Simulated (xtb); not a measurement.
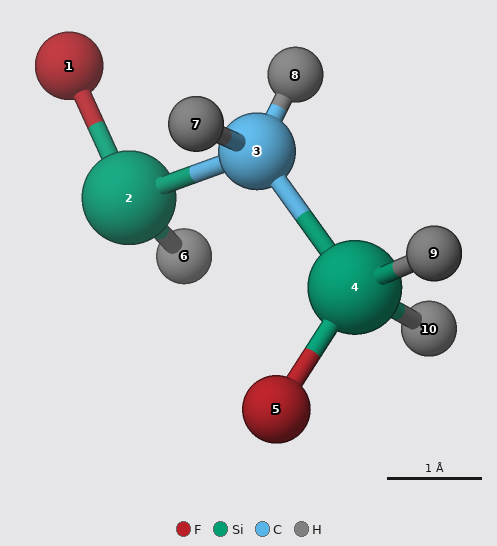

Fig. 1: The structure as given in the input (ball-and-stick view, seen at a tilt; atoms are numbered from 1 in the order of the input). Bond lengths as drawn: C–H 0.94 to 1.27 Å, C–Si 1.86 to 1.93 Å, F–Si 1.62 to 1.65 Å and H–Si 1.44 to 1.52 Å.

CH5F2Si2: geometry relaxation (part 1 of 3)

System: CH5F2Si2, multiplicity 2.
Method: GFN2-xTB (xtb 6.7.1).

The atoms were displaced at random from an optimised geometry.

**Input file (start.xyz)**
```
10

F     -2.77662     0.93445    -0.88766
Si    -1.16405     1.15797    -0.64839
C     -0.45679    -0.57516    -0.17207
Si     1.30114    -0.46446     0.43626
F      2.29347     0.38202    -0.52553
H     -1.10899     2.12539     0.51904
H     -0.37024    -1.17885    -1.28604
H     -1.07526    -1.11446     0.28831
H      1.87900    -1.81221     0.53837
H      1.34557     0.21472     1.70476
```

**File .CHRG**
```
0
```

**File .UHF**
```
1
```

Machine: 1 thread of AMD EPYC (Zen 3), 16 GiB of memory available, shared host.

Run as:
```bash
xtb start.xyz --opt tight --gfn 2 > xtb.out 2> xtb.err
```

**What the program printed**
```
* xtb version 6.7.1
   ID    Z sym.   atoms
    1    9 F      1, 5
    2   14 Si     2, 4
    3    6 C      3
    4    1 H      6-10

           -------------------------------------------------
          |                Calculation Setup                |
           -------------------------------------------------

          program call               : xtb start.xyz --opt tight --gfn 2
          coordinate file            : start.xyz
          omp threads                :                     1

           -------------------------------------------------
          |                 G F N 2 - x T B                 |
           -------------------------------------------------

      * Hamiltonian:
        H0-scaling (s, p, d)           1.850000    2.230000    2.230000
        zeta-weighting                 0.500000
      * Dispersion:
        s8                             2.700000
        a1                             0.520000
        a2                             5.000000
        s9                             5.000000
      * Repulsion:
        kExp                           1.500000    1.000000
        rExp                           1.000000
      * Coulomb:
        alpha                          2.000000
        third order                    shell-resolved
        anisotropic                    true
        a3                             3.000000
        a5                             4.000000
        cn-shift                       1.200000
        cn-exp                         4.000000
        max-rad                        5.000000

          ...................................................
          :                      SETUP                      :
          :.................................................:
          :  # basis functions                  37          :
          :  # atomic orbitals                  35          :
          :  # shells                           17          :
          :  # electrons                        31          :
          :  max. iterations                   250          :
          :  Hamiltonian                  GFN2-xTB          :
          :  restarted?                      false          :
          :  GBSA solvation                  false          :
          :  PC potential                    false          :
          :  electronic temp.          300.0000000     K    :
          :  accuracy                    1.0000000          :
          :  -> integral cutoff          0.2500000E+02      :
          :  -> integral neglect         0.1000000E-07      :
          :  -> SCF convergence          0.1000000E-05 Eh   :
          :  -> wf. convergence          0.1000000E-03 e    :
          :  Broyden damping             0.4000000          :
          :  net charge                          0          :
          :  unpaired electrons                  1          :
          ...................................................

 iter      E             dE          RMSdq      gap      omega  full diag
   1    -17.6906161 -0.176906E+02  0.638E+00    3.29       0.0  T
   2    -17.7567177 -0.661016E-01  0.298E+00    2.63       1.0  T
   3    -17.7601686 -0.345091E-02  0.220E+00    3.18       1.0  T
   4    -17.7643379 -0.416934E-02  0.107E+00    3.13       1.0  T
   5    -17.7636687  0.669193E-03  0.730E-01    3.14       1.0  T
   6    -17.7645640 -0.895285E-03  0.141E-01    3.13       1.0  T
   7    -17.7645847 -0.207140E-04  0.974E-02    3.10       1.0  T
   8    -17.7645903 -0.551600E-05  0.339E-02    3.10       1.0  T
   9    -17.7645912 -0.959483E-06  0.150E-02    3.10       2.1  T
  10    -17.7645918 -0.549242E-06  0.489E-03    3.10       6.5  T
  11    -17.7645918 -0.118747E-07  0.115E-03    3.10      27.5  T
  12    -17.7645918 -0.166938E-08  0.498E-04    3.10      63.6  T
  13    -17.7645918 -0.652673E-09  0.127E-04    3.10     248.2  T

   *** convergence criteria satisfied after 13 iterations ***

         #    Occupation            Energy/Eh            Energy/eV
      -------------------------------------------------------------
         1        2.0000           -0.8495462             -23.1173
       ...           ...                  ...                  ...
        10        2.0000           -0.4986415             -13.5687
        11        2.0000           -0.4896444             -13.3239
        12        2.0000           -0.4725430             -12.8586
        13        2.0000           -0.4405659             -11.9884
        14        2.0000           -0.4277060             -11.6385
        15        2.0000           -0.4103396             -11.1659
        16        1.0000           -0.3047309              -8.2922 (HOMO)
        17                         -0.1907622              -5.1909 (LUMO)
        18                         -0.1784978              -4.8572
        19                         -0.1680839              -4.5738
        20                         -0.1525329              -4.1506
        21                         -0.1441651              -3.9229
       ...                                ...                  ...
        35                          0.8834664              24.0403
      -------------------------------------------------------------
                  HL-Gap            0.1139687 Eh            3.1012 eV
             Fermi-level           -0.3026409 Eh           -8.2353 eV

 SCC (total)                   0 d,  0 h,  0 min,  0.007 sec
 SCC setup                      ...        0 min,  0.000 sec (  1.159%)
 Dispersion                     ...        0 min,  0.000 sec (  0.689%)
 classical contributions        ...        0 min,  0.000 sec (  0.232%)
 integral evaluation            ...        0 min,  0.001 sec ( 15.401%)
 iterations                     ...        0 min,  0.004 sec ( 53.601%)
 molecular gradient             ...        0 min,  0.002 sec ( 27.252%)
 printout                       ...        0 min,  0.000 sec (  1.442%)

         :::::::::::::::::::::::::::::::::::::::::::::::::::::
         ::                     SUMMARY                     ::
         :::::::::::::::::::::::::::::::::::::::::::::::::::::
         :: total energy             -17.639546293933 Eh    ::
         :: gradient norm              0.236528800015 Eh/a0 ::
         :: HOMO-LUMO gap              3.101245874027 eV    ::
         ::.................................................::
         :: SCC energy               -17.764587177919 Eh    ::
         :: -> isotropic ES            0.045603077983 Eh    ::
         :: -> anisotropic ES          0.000624862079 Eh    ::
         :: -> anisotropic XC          0.001970296432 Eh    ::
         :: -> dispersion             -0.006429986593 Eh    ::
         :: repulsion energy           0.125040883986 Eh    ::
         :: add. restraining           0.000000000000 Eh    ::
         :: total charge               0.000000000000 e     ::
         :::::::::::::::::::::::::::::::::::::::::::::::::::::

      -----------------------------------------------------------
     |                   =====================                   |
     |                        A N C O P T                        |
     |                   =====================                   |
     |               Approximate Normal Coordinate               |
     |                Rational Function Optimizer                |
      -----------------------------------------------------------
      -----------------------------------------------------------
     |                   =====================                   |
     |                        A N C O P T                        |
     |                   =====================                   |
     |               Approximate Normal Coordinate               |
     |                Rational Function Optimizer                |
      -----------------------------------------------------------

          ...................................................
          :                      SETUP                      :
          :.................................................:
          :   optimization level             tight          :
          :   max. optcycles                   200          :
          :   ANC micro-cycles                  20          :
          :   degrees of freedom                24          :
          :.................................................:
          :   RF solver                   davidson          :
          :   write xtbopt.log                true          :
          :   linear?                        false          :
          :   energy convergence         0.1000000E-05 Eh   :
          :   grad. convergence          0.8000000E-03 Eh/α :
          :   maxmium RF displ.          1.0000000          :
          :   Hlow (freq-cutoff)         0.1000000E-01      :
          :   Hmax (freq-cutoff)         5.0000000          :
          :   S6 in model hess.         20.0000000          :
          ...................................................

generating ANC from exact Hessian ...
Using Lindh-Hessian (1995)
 Shifting diagonal of input Hessian by    8.6440799309860129E-003
 Lowest  eigenvalues of input Hessian
    0.000000    0.000000    0.000000    0.000000    0.000000    0.000000
    0.010000    0.010683    0.012811    0.019598    0.021532    0.026977
    0.028115    0.034713    0.036911    0.052670    0.056363    0.074161
 Highest eigenvalues
    0.620738    0.665603    0.845077    1.407006    1.427911    1.611220

........................................................................
.............................. CYCLE    1 ..............................
........................................................................

 iter      E             dE          RMSdq      gap      omega  full diag
   1    -17.7645918 -0.177646E+02  0.285E-05    3.10       0.0  T
   2    -17.7645918 -0.223821E-12  0.150E-05    3.10    2112.7  T
   3    -17.7645918 -0.142109E-13  0.842E-06    3.10    3753.9  T
     SCC iter.                  ...        0 min,  0.001 sec
     gradient                   ...        0 min,  0.002 sec
 * total energy  :   -17.6395463 Eh     change       -0.9528378E-11 Eh
   gradient norm :     0.2365288 Eh/α   predicted     0.0000000E+00 (-100.00%)
   displ. norm   :     0.2278437 α      lambda       -0.4725261E-01
   maximum displ.:     0.1314244 α      in ANC's #23, #19, #21, ...

........................................................................
.............................. CYCLE    2 ..............................
........................................................................

 iter      E             dE          RMSdq      gap      omega  full diag
   1    -17.7735877 -0.177736E+02  0.457E-01    2.99       0.0  T
   2    -17.7736209 -0.331846E-04  0.298E-01    2.97       1.0  T
   3    -17.7736235 -0.251626E-05  0.859E-02    2.96       1.0  T
   4    -17.7736266 -0.313734E-05  0.502E-02    2.96       1.0  T
   5    -17.7736305 -0.386846E-05  0.133E-02    2.96       2.4  T
   6    -17.7736304  0.954379E-08  0.551E-03    2.96       5.7  T
   7    -17.7736305 -0.431780E-07  0.177E-03    2.96      17.8  T
   8    -17.7736305 -0.144073E-08  0.567E-04    2.96      55.8  T
   9    -17.7736305 -0.966480E-10  0.292E-04    2.96     108.2  T
     SCC iter.                  ...        0 min,  0.003 sec
     gradient                   ...        0 min,  0.002 sec
 * total energy  :   -17.6691838 Eh     change       -0.2963755E-01 Eh
   gradient norm :     0.0654649 Eh/α   predicted    -0.2485282E-01 ( -16.14%)
   displ. norm   :     0.2019455 α      lambda       -0.9521120E-02
   maximum displ.:     0.0912794 α      in ANC's #19, #5, #10, ...

........................................................................
.............................. CYCLE    3 ..............................
........................................................................

 iter      E             dE          RMSdq      gap      omega  full diag
   1    -17.7848731 -0.177849E+02  0.475E-01    2.85       0.0  T
   2    -17.7848925 -0.194062E-04  0.294E-01    2.84       1.0  T
   3    -17.7848849  0.763470E-05  0.101E-01    2.84       1.0  T
   4    -17.7848993 -0.144635E-04  0.346E-02    2.84       1.0  T
   5    -17.7848997 -0.400186E-06  0.779E-03    2.85       4.1  T
   6    -17.7848998 -0.408846E-07  0.446E-03    2.84       7.1  T
   7    -17.7848998 -0.145294E-07  0.164E-03    2.84      19.3  T
   8    -17.7848998 -0.364370E-09  0.666E-04    2.84      47.5  T
   9    -17.7848998 -0.225860E-09  0.307E-04    2.84     103.0  T
     SCC iter.                  ...        0 min,  0.002 sec
     gradient                   ...        0 min,  0.002 sec
 * total energy  :   -17.6731020 Eh     change       -0.3918144E-02 Eh
   gradient norm :     0.0231945 Eh/α   predicted    -0.4954703E-02 (  26.46%)
   displ. norm   :     0.1005593 α      lambda       -0.1244514E-02
   maximum displ.:     0.0415857 α      in ANC's #6, #9, #13, ...

........................................................................
.............................. CYCLE    4 ..............................
........................................................................
```

The xtb run behind this (10 atoms in its input) took 0.12 s on one thread of AMD EPYC 7R43 (Zen 3). The machine was shared with other jobs.
